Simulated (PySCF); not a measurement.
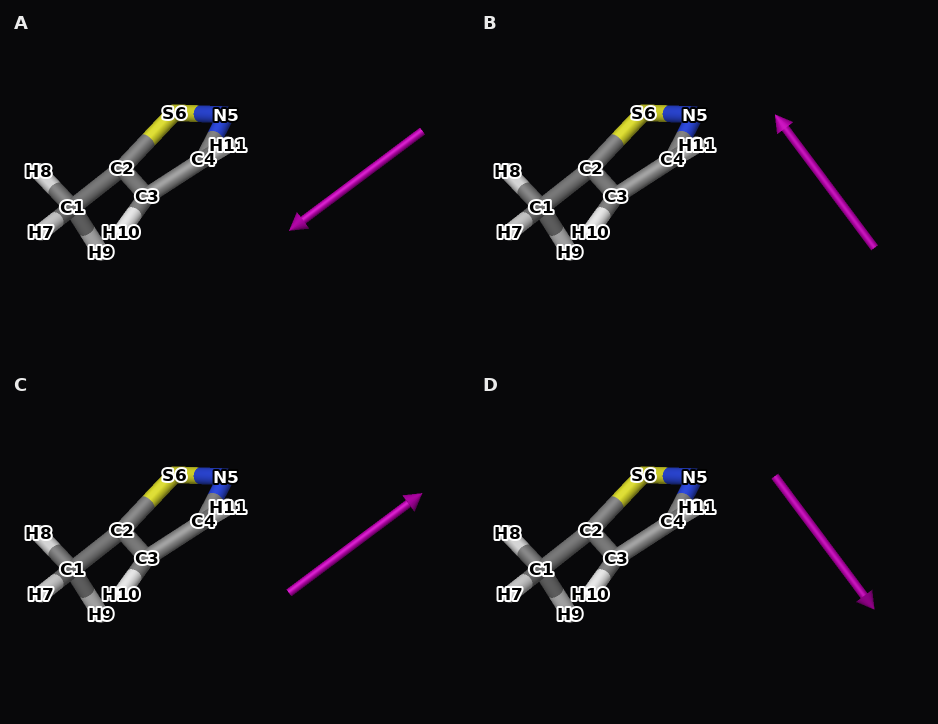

The same molecule four times, each with an arrow. Geometry: a distorted geometry made from a computed GFN2-xTB structure, not a minimum. Properties computed with B3LYP/def2-SVPD, gas phase (PySCF 2.14.0).

### Which arrow points along the dipole moment, from the negative to the positive end?

A. The dipole moment is 2.64 D; it points from the side of N5 to the side of H7 (the outermost atoms at the two ends).

The TDDFT B3LYP/def2-SVPD run behind this (11 atoms in its input) took 13 s of wall time on one thread (processor not recorded).
